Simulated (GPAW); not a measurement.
# Geometry relaxation, with input and output: SiNH$_{2}$F

System: SiNH$_{2}$F, SMILES N[Si]F.
Method: PBEsol/real-space grid, dispersion D3(0), scalar-relativistic datasets (GPAW 26.7.0).

The atoms were displaced at random from an optimised geometry.

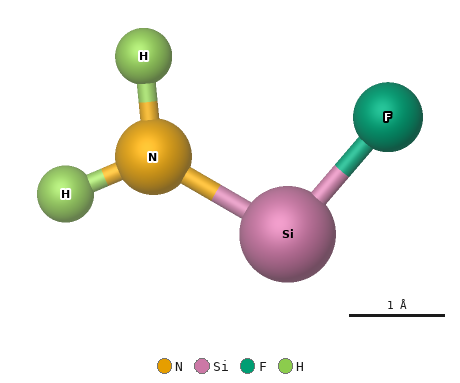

Figure 1. The starting structure (ball-and-stick view, seen on its broad side).

Results in brief:

```tsv
quantity	value
outcome	converged
energy relative to the program's reference atoms	−26.9904 eV
dispersion energy	−0.000359 hartree
largest force	0.026 eV/Å
HOMO	−6.13 eV
LUMO	−2.10 eV
dipole moment	2.42 D
hardware	1 thread of Arm Neoverse V1, 24 GiB of memory available, shared host
wall time	8.9 min
peak memory	0.81 GiB
```

Remarks:

Settings noted for this run: solver set to davidson. Further notes kept with the run: datasets made with stock radii, not tested.

Input file (relax.py):
```python
import numpy as np
from ase import Atoms
from ase.calculators.mixing import SumCalculator
from ase.io import write
from ase.optimize import BFGSLineSearch
from ase.units import Bohr
from dftd3.ase import DFTD3
from gpaw import GPAW, setup_paths
from gpaw.atom.configurations import parameters
from gpaw.atom.generator import Generator

# Atomic positions
positions_bohr = np.array(
              [[ -0.744269,   0.371439,  -0.609994],
               [  0.307566,  -2.079239,   0.954298],
               [  3.047378,  -1.030553,   1.897056],
               [  0.213044,   2.122329,  -0.798772],
               [ -2.450637,   0.557586,  -1.432337]])
system = Atoms(["N", "Si", "F", "H", "H"], positions=positions_bohr * Bohr)
system.center(vacuum=4.5)

# Generate the setups first
for symbol in ["F", "H", "N", "Si"]:
    Generator(symbol, xcname="PBEsol", scalarrel=True, nofiles=True, txt=None).run(**parameters[symbol])
setup_paths.insert(0, ".")

# GPAW settings
calc = GPAW(mode="fd",
            h=0.18,
            xc="PBEsol",
            eigensolver="davidson",
            maxiter=100,
            poissonsolver={"name": "MomentCorrectionPoissonSolver", "poissonsolver": "fast", "moment_corrections": 9},
            symmetry="off",
            txt="run.txt")
system.calc = SumCalculator([DFTD3(method="PBEsol", damping="d3zero"), calc])

opt = BFGSLineSearch(system, trajectory="run.traj")
converged = opt.run(fmax=0.03, steps=60)
print("Converged:", converged)
print(f"Final energy            {system.get_potential_energy():.5f} eV")
print(f"r(F2-Si1): {system.get_distance(2, 1):.4f} Ang")
print(f"r(H4-N0): {system.get_distance(4, 0):.4f} Ang")
write("relaxed.xyz", system)
```

Run as:
```bash
python3 relax.py
```

Log:
```
Step[ FC]     Time          Energy          fmax
BFGSLineSearch:    0[  0] 00:00:00      -26.828688       3.8297
BFGSLineSearch:    1[  2] 00:00:54      -26.966187       0.6746
BFGSLineSearch:    2[  4] 00:01:38      -26.977112       0.2131
BFGSLineSearch:    3[  6] 00:02:15      -26.977921       0.1956
BFGSLineSearch:    4[  8] 00:02:53      -26.979148       0.1594
BFGSLineSearch:    5[ 10] 00:03:34      -26.980537       0.1544
BFGSLineSearch:    6[ 11] 00:03:57      -26.982947       0.2294
BFGSLineSearch:    7[ 14] 00:05:00      -26.986297       0.1680
BFGSLineSearch:    8[ 16] 00:05:35      -26.986842       0.1363
BFGSLineSearch:    9[ 18] 00:06:22      -26.988003       0.0889
BFGSLineSearch:   10[ 19] 00:06:43      -26.989152       0.0819
BFGSLineSearch:   11[ 20] 00:07:04      -26.989741       0.0330
BFGSLineSearch:   12[ 21] 00:07:23      -26.989994       0.0317
BFGSLineSearch:   13[ 23] 00:07:57      -26.990238       0.0601
BFGSLineSearch:   14[ 24] 00:08:15      -26.990358       0.0260
Converged: True
Final energy            -26.99036 eV
r(F2-Si1): 1.6482 Ang
r(H4-N0): 1.0188 Ang
```

Trajectory as extended XYZ (Å, eV, eV/Å), 15 frames, from step=0 to step=14:
```
5
Properties=species:S:1:pos:R:3:forces:R:3 step=0 energy=-26.82869
N     5.4030    5.7968    4.9352    0.3191   3.6174  -1.2164
Si    5.9596    4.5000    5.7630    0.2582  -2.4250   1.1447
F     7.4094    5.0549    6.2618    0.4694   0.2271   0.0803
H     5.9096    6.7234    4.8353   -0.4430  -1.2195   0.2073
H     4.5000    5.8953    4.5000   -0.5607  -0.2866  -0.1868
5
Properties=species:S:1:pos:R:3:forces:R:3 step=1 energy=-26.96619
N     5.4066    5.8381    4.9213    0.0215  -0.1371   0.1241
Si    5.9625    4.4723    5.7760   -0.1281  -0.3857   0.0957
F     7.4148    5.0575    6.2628    0.2241   0.0335   0.0014
H     5.9045    6.7095    4.8376    0.4018   0.5410  -0.0303
H     4.4936    5.8921    4.4979   -0.4585  -0.0917  -0.2069
5
Properties=species:S:1:pos:R:3:forces:R:3 step=2 energy=-26.97711
N     5.4074    5.8384    4.9230   -0.1520   0.1454  -0.0339
Si    5.9598    4.4612    5.7793    0.0700  -0.0185   0.0426
F     7.4204    5.0585    6.2629   -0.0266  -0.0917  -0.0884
H     5.9133    6.7207    4.8371    0.0835   0.0157   0.0178
H     4.4826    5.8897    4.4930    0.0765  -0.0793   0.0275
5
Properties=species:S:1:pos:R:3:forces:R:3 step=3 energy=-26.97792
N     5.4043    5.8399    4.9229    0.0836   0.1627   0.0691
Si    5.9609    4.4608    5.7800   -0.0088   0.0191  -0.0128
F     7.4202    5.0567    6.2611    0.0215  -0.0500  -0.0673
H     5.9159    6.7225    4.8374   -0.0049  -0.0899   0.0168
H     4.4833    5.8880    4.4931   -0.0567  -0.0513  -0.0384
5
Properties=species:S:1:pos:R:3:forces:R:3 step=4 energy=-26.97915
N     5.4036    5.8463    4.9282   -0.0734  -0.0019   0.0341
Si    5.9615    4.4634    5.7792   -0.1160  -0.0257  -0.0467
F     7.4208    5.0510    6.2547    0.1519   0.0317  -0.0367
H     5.9209    6.7229    4.8383   -0.0124  -0.0098  -0.0123
H     4.4814    5.8829    4.4912    0.0961  -0.0044   0.0261
5
Properties=species:S:1:pos:R:3:forces:R:3 step=5 energy=-26.98054
N     5.4003    5.8528    4.9350   -0.0206  -0.1288   0.0460
Si    5.9570    4.4648    5.7763    0.0605   0.0215   0.0202
F     7.4281    5.0469    6.2468   -0.0198  -0.0590  -0.1413
H     5.9251    6.7225    4.8387   -0.0175   0.0522  -0.0336
H     4.4833    5.8777    4.4904    0.0380   0.0527  -0.0045
5
Properties=species:S:1:pos:R:3:forces:R:3 step=6 energy=-26.98295
N     5.3960    5.8599    4.9501   -0.0026  -0.1517   0.0405
Si    5.9543    4.4636    5.7754    0.1511   0.0581   0.0384
F     7.4415    5.0349    6.2185   -0.1565  -0.1311  -0.1046
H     5.9280    6.7227    4.8363   -0.0124   0.0596  -0.0307
H     4.4881    5.8739    4.4872    0.0151   0.0786   0.0090
5
Properties=species:S:1:pos:R:3:forces:R:3 step=7 energy=-26.98630
N     5.3926    5.8630    4.9679   -0.0249  -0.0550  -0.0610
Si    5.9547    4.4588    5.7755    0.0771   0.0257   0.0120
F     7.4509    5.0160    6.1897   -0.0699  -0.1527  -0.0011
H     5.9268    6.7229    4.8316    0.0110  -0.0058   0.0154
H     4.4946    5.8777    4.4864   -0.0297   0.0359   0.0423
5
Properties=species:S:1:pos:R:3:forces:R:3 step=8 energy=-26.98684
N     5.3919    5.8623    4.9692   -0.0059  -0.0209  -0.0634
Si    5.9547    4.4577    5.7752    0.0524   0.0029   0.0085
F     7.4530    5.0094    6.1857   -0.0842  -0.0827   0.0682
H     5.9264    6.7221    4.8313    0.0138  -0.0138   0.0200
H     4.4944    5.8794    4.4874   -0.0470   0.0246   0.0424
5
Properties=species:S:1:pos:R:3:forces:R:3 step=9 energy=-26.98800
N     5.3928    5.8568    4.9630    0.0580   0.0373  -0.0561
Si    5.9560    4.4558    5.7752   -0.0371  -0.0526  -0.0078
F     7.4505    5.0037    6.1921    0.0010   0.0135  -0.0727
H     5.9241    6.7200    4.8321    0.0220  -0.0252   0.0241
H     4.4912    5.8848    4.4914   -0.0755  -0.0077   0.0289
5
Properties=species:S:1:pos:R:3:forces:R:3 step=10 energy=-26.98915
N     5.3956    5.8520    4.9537    0.0410   0.0059   0.0050
Si    5.9534    4.4524    5.7729   -0.0617  -0.0478  -0.0249
F     7.4469    5.0001    6.1897    0.0614   0.0425  -0.0092
H     5.9252    6.7175    4.8348    0.0219  -0.0139   0.0080
H     4.4853    5.8885    4.4994   -0.0581  -0.0048   0.0161
5
Properties=species:S:1:pos:R:3:forces:R:3 step=11 energy=-26.98974
N     5.3975    5.8483    4.9484   -0.0199   0.0046   0.0052
Si    5.9516    4.4487    5.7702   -0.0087  -0.0194  -0.0137
F     7.4462    4.9992    6.1882    0.0218   0.0198   0.0149
H     5.9282    6.7142    4.8369    0.0067  -0.0174  -0.0024
H     4.4795    5.8908    4.5074    0.0007   0.0067   0.0287
5
Properties=species:S:1:pos:R:3:forces:R:3 step=12 energy=-26.98999
N     5.3975    5.8453    4.9462   -0.0284   0.0105   0.0094
Si    5.9517    4.4452    5.7674    0.0128  -0.0011  -0.0073
F     7.4458    4.9990    6.1877   -0.0002   0.0062   0.0170
H     5.9305    6.7104    4.8377   -0.0045  -0.0162  -0.0058
H     4.4747    5.8940    4.5154    0.0190   0.0101   0.0208
5
Properties=species:S:1:pos:R:3:forces:R:3 step=13 energy=-26.99024
N     5.3942    5.8437    4.9493    0.0252  -0.0234   0.0493
Si    5.9549    4.4400    5.7617    0.0143   0.0232   0.0018
F     7.4460    5.0004    6.1874   -0.0196  -0.0092   0.0060
H     5.9340    6.7036    4.8368   -0.0091   0.0124  -0.0024
H     4.4684    5.9002    4.5283   -0.0115   0.0046  -0.0048
5
Properties=species:S:1:pos:R:3:forces:R:3 step=14 energy=-26.99036
N     5.3936    5.8448    4.9535    0.0203  -0.0050   0.0155
Si    5.9558    4.4401    5.7621    0.0035   0.0121   0.0049
F     7.4463    5.0006    6.1876   -0.0054  -0.0063   0.0066
H     5.9334    6.7041    4.8364   -0.0039   0.0101   0.0058
H     4.4693    5.9000    4.5286   -0.0122  -0.0005   0.0010
```

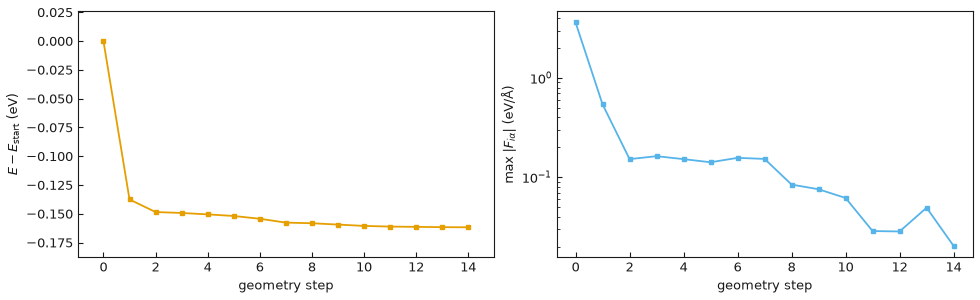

Figure 2. Progress of the relaxation, step by step (steps are counted from 0).

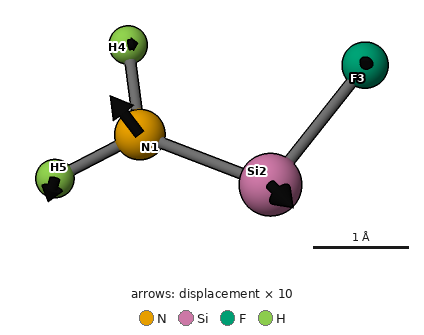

Figure 3. The starting structure with the displacements as black arrows, magnified 10 times (ball-and-stick view, seen at a tilt). The two geometries are laid on each other by the best rigid fit. After 14 geometry steps the energy has fallen by 0.162 eV. The largest force component goes from 3.6 to 0.02 eV/Å. The atom that moves furthest after the best rigid fit is N1 (0.053 Å). Largest moves by element: N 0.053 Å, Si 0.041 Å, H 0.028 Å, F 0.012 Å. Distances before and after: N1–Si2 1.636 → 1.716 Å, N1–H4 1.061 → 1.021 Å, Si2–F3 1.631 → 1.648 Å, N1–H5 1.007 → 1.019 Å. Among the angles that change: H4–N1–H5 107.6° → 112.7°, Si2–N1–H5 127.0° → 122.6°, N1–Si2–F3 100.8° → 98.0°. (Atoms are counted from 1 in the order of the input.)

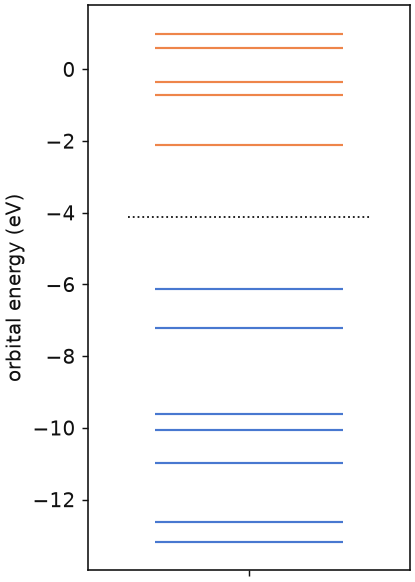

Figure 4. Orbital energies near the frontier; the dotted line parts filled from empty levels, and levels within 0.02 eV of each other stand side by side. Highest filled −6.13 eV, lowest empty −2.10 eV, 4.03 eV apart.
